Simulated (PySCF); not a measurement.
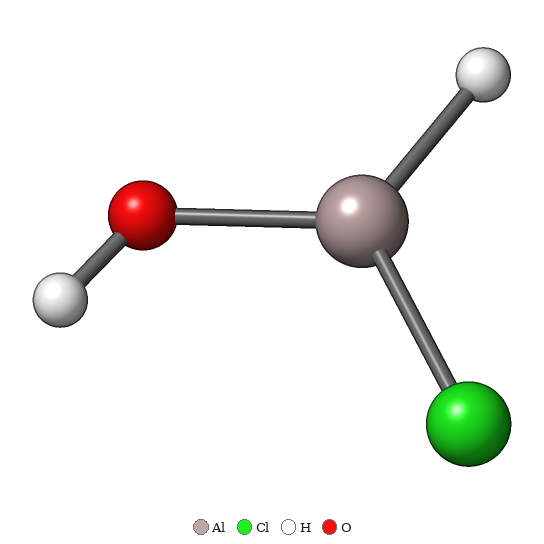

Rendered structure (ball-and-stick style).

Computed geometry: PBE0-D4/def2-TZVP optimisation. No frequency run is at hand to confirm it as a minimum.

Description:

It has 5 atoms: 1 aluminium, 1 chlorine, 2 hydrogen and 1 oxygen (AlClH2O). The point group is Cs. All atoms lie on one plane. Coordination: 1 Al trigonal planar; 1 O bent.

Time and hardware: the PBE0-D4/def2-TZVP run behind this (5 atoms in its input) took 2.4 min of wall time on 4 threads of AMD EPYC. The host was shared, so the time is rough.
